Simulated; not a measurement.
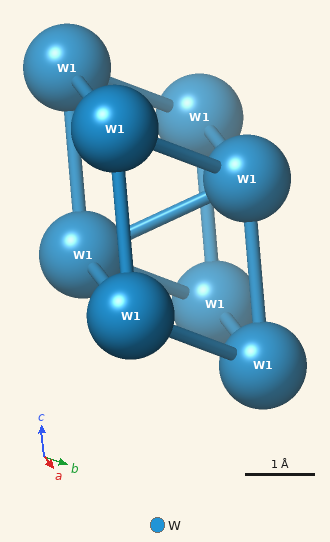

*The structure (ball-and-stick view of the cell of the calculation, seen slightly off an axis; atoms are numbered from 1 in the order of the input). An atom can appear more than once, as a periodic image.*

Near neighbours in the periodic cell (some may lie outside the picture): W has 8 W at 2.74 Å.

W: single-point calculation

W (Im-3m, 1 atom in the cell), computed with DFT PBE, scalar-relativistic, plane waves, PAW, no spin polarisation.

Figures and captions count atoms from 1; the log counts them from 0 in places.

The input
```yaml
crystal:
  lattice:
    - [-1.5799983977, 1.5799983977, 1.5799983977]
    - [1.5799983977, -1.5799983977, 1.5799983977]
    - [1.5799983977, 1.5799983977, -1.5799983977]
  atoms:
    - { symbol: W, position: [0.0, 0.0, 0.0] }
basis:
  ecutwfc: 420
kpoints:
  mp_grid: { grid: [8, 8, 8] }
hamiltonian:
  xc: pbe
scf:
  occupations: { method: gaussian, width: 0.1 }
output:
  forces: true
  stress: true
  eigenvalues: true
```

Machine: 8 threads of Intel Xeon @ 2.50GHz (Skylake/Cascade Lake), 189 GiB of memory available, shared host.

Command:
```bash
dft run input.yaml --threads 8 --pin off --max-ram 15360MiB --backend cpu --events-out ev --progress --plain --runs-dir out
```

Log
```
Engine: dft, x86_64-unknown-linux-gnu
Pseudopotentials: kind: paw
Pseudopotential: W, paw, valence charge 14, recommended cutoff 420 eV (normal), W.paw
Functional definition: PBE
  parameter kappa = 0.804
  parameter beta = 0.06672455060314922
  exchange = pbe_x(kappa = kappa, mu = beta*pi^2/3)
  correlation = pbe_c(beta = beta)
Crystal: 1 atoms, lattice volume = 15.777 Å³
Basis set: ecut = 420 eV, 321 PW (Γ), exchange–correlation on 40×40×40 points (8 copies of the dense FFT grid, shifted against one another)
Bands: 11, of which v1, the nominal top of the filled ones, is band 7 counted from 1 (6 counted from 0)
Symmetry: 48 space group operations
Space group: Im-3m (ITA 229), of the structure as read, at distance tolerance 2.5e-5 Å
k-points: 29 of 512
Non-local potential: W, projectors of the file, l = 0: 3, l = 1: 2, l = 2: 2, l = 3: 1
PAW form: soft (Blöchl's): semilocal exchange-correlation on the pseudo side does not see the compensation charge
PAW one-centre angular grid: W, 590 points (default); XC on 64 Gauss nodes
Initial density: superposition of atomic densities (neutral atoms: chi_scale 0, normalization atom), corrected by the library's trained network
Initial wavefunctions: pseudopotential atomic-orbital guess
Functional: x = pbe(κ = 0.804, μ = 0.2195149727645171), c = pbe(β = 0.06672455060314922)
SCF iter   1: F=—  HF=-10384.816035 eV  |F-HF|=—  |Δ(HF+E_count)|=         —  Δρ=2.39e-3  dr2=2.24e-4  ethr=1.77e-3  ⟨swp⟩=5.0  Hψ=1691  notcnv=0
preconditioner: auto → none  [insulator: Δε(μ)=0.578 eV  Ē_g=9.108 eV  σ=0.100 eV  W_gap=1.00  n_scr=0 (ndim 8)  ℏωp=22.9 eV  f_vac=0.000  D(μ)=0.00/eV (n_scr^D=0)  ε∞_Penn≈7.3]
SCF iter   2: F=—  HF=-10384.815748 eV  |F-HF|=—  |Δ(HF+E_count)|=   2.86e-4  Δρ=1.23e-3  dr2=5.50e-5  ethr=1.60e-6  ⟨swp⟩=2.4  Hψ=690  notcnv=0
SCF iter   3: F=—  HF=-10384.815772 eV  |F-HF|=—  |Δ(HF+E_count)|=   2.41e-5  Δρ=1.82e-4  dr2=4.21e-6  ethr=3.93e-7  ⟨swp⟩=2.0  Hψ=469  notcnv=0
SCF iter   4: F=—  HF=-10384.815771 eV  |F-HF|=—  |Δ(HF+E_count)|=   1.43e-6  Δρ=9.47e-5  dr2=1.29e-6  ethr=3.01e-8  ⟨swp⟩=2.0  Hψ=518  notcnv=0
SCF iter   5: F=—  HF=-10384.815770 eV  |F-HF|=—  |Δ(HF+E_count)|=   5.68e-7  Δρ=2.82e-5  dr2=1.19e-7  ethr=9.24e-9  ⟨swp⟩=3.0  Hψ=503  notcnv=0
SCF iter   6: F=-10384.815770 eV  HF=-10384.815770 eV  |F-HF|=2.11e-9  |Δ(HF+E_count)|=   5.60e-8  Δρ=3.97e-6  dr2=2.51e-9  ethr=7.14e-10  ⟨swp⟩=4.8  Hψ=1128  notcnv=0
SCF 1 converged in 6 iterations: F = -10384.815770 eV  dr2 = 2.51e-9
  greatest PAW one-centre occupation: 1.000 electrons in one spin orbital (limit 2), on the W atom at site 0 (counted from 0), in its partial waves of l = 0
SCF converged after 6 iterations
Free energy (F): -10384.815770 eV
Harris-Foulkes:  -10384.815770 eV  (|F-HF|=2.11e-9)
Internal energy: -10384.815769 eV  (E = F + TS)
E sigma→0 (E₀):  -10384.815770 eV
Entropy (-TS):   -0.000001 eV (-0.001 meV/atom)
Fermi energy:    22.517136 eV
--- Per-component energies (eV) ---
  E_band       = -79.720325
  E_kinetic    = 450.689104
  E_local      = -595.271862  (includes V_loc(G=0)·N_el)
  E_nonlocal   = 0.328799
  E_hartree    = 214.346466
  E_xc         = -267.243908
  E_vxc        = -239.188185  (∫ρ·V_xc dr)
  E_paw        = -8562.485509  (= ΣΔE_a)
  E_vpaw       = -124.969594  (= ΣTr[D̂ρ^β])
  E_aug_tail   = -0.000057  (compensation charges beyond the density's cutoff)
  E_ewald      = -1625.178802
  E_smearing   = -0.000001  (= −TS)
  E_closure    = 0.000000  (closes the sum)
  Σ components = -10384.815770   (vs F -10384.815770, Δ=0.00e0)
--- Forces (eV/Å), atoms counted from 1 ---
  atom   1  W     -0.00000000    -0.00000000    -0.00000000
  max |Σ_I F_I| component: 3.08e-33 eV/Å
--- Stress (GPa, compression-positive) ---
        7.577719       0.000000       0.000000
       -0.000000       7.577719      -0.000000
       -0.000000      -0.000000       7.577719
  P = ⅓ Tr σ = 7.5777 GPa (75.777 kbar)
--- Band table (eV; the first three rows and the last of 29) ---
  k-point 0: bands = ["-51.3568", "-14.9492", "-14.9492", "-14.9492", "13.0872", "21.4980", "21.4980", "21.4980", "25.0048", "25.0048", "37.2650"]
  k-point 1: bands = ["-51.3368", "-15.1553", "-15.0137", "-14.9503", "13.8219", "21.0690", "21.3526", "22.2288", "24.4608", "25.0235", "37.8083"]
  k-point 2: bands = ["-51.2882", "-15.6319", "-15.1663", "-14.9529", "15.5134", "20.1779", "20.8796", "24.2890", "24.3792", "25.2030", "37.5054"]
  k-point 28: bands = ["-51.1166", "-15.8670", "-15.8670", "-15.8670", "16.8657", "16.8657", "27.9381", "27.9381", "27.9381", "31.0277", "31.0277"]
```

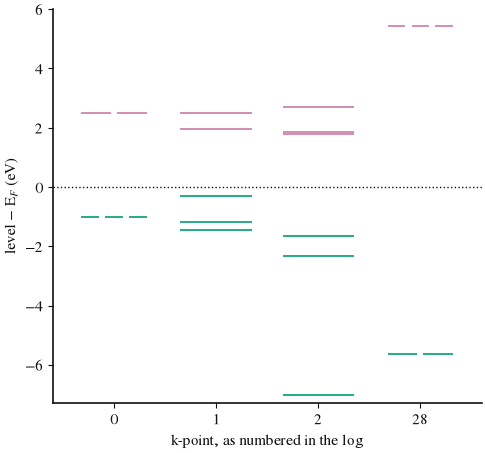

*Kohn–Sham levels near the Fermi level (dotted) at the few k-points that the log prints; levels within 0.02 eV of each other stand side by side.*

The system is metallic on the full mesh.

Results in brief

| quantity | value |
| --- | --- |
| outcome | converged |
| space group (tolerance 0.01 Å) | Im-3m (229) |
| electrons treated | 14 |
| free energy | −10384.8158 eV |
| Fermi energy | 22.517 eV |
| gap on the k-point mesh | none (metallic) |
| pressure | 7.58 GPa |
| largest force (length of the vector) | under 0.001 eV/Å |
| wall time | 0.72 s (CPU time 1.5 s) |
| peak memory | 0.3 GiB |

Remarks

Spin–orbit coupling is left out, which matters for W. The cell is under a pressure of 7.6 GPa at this level, so it is not at its equilibrium volume.
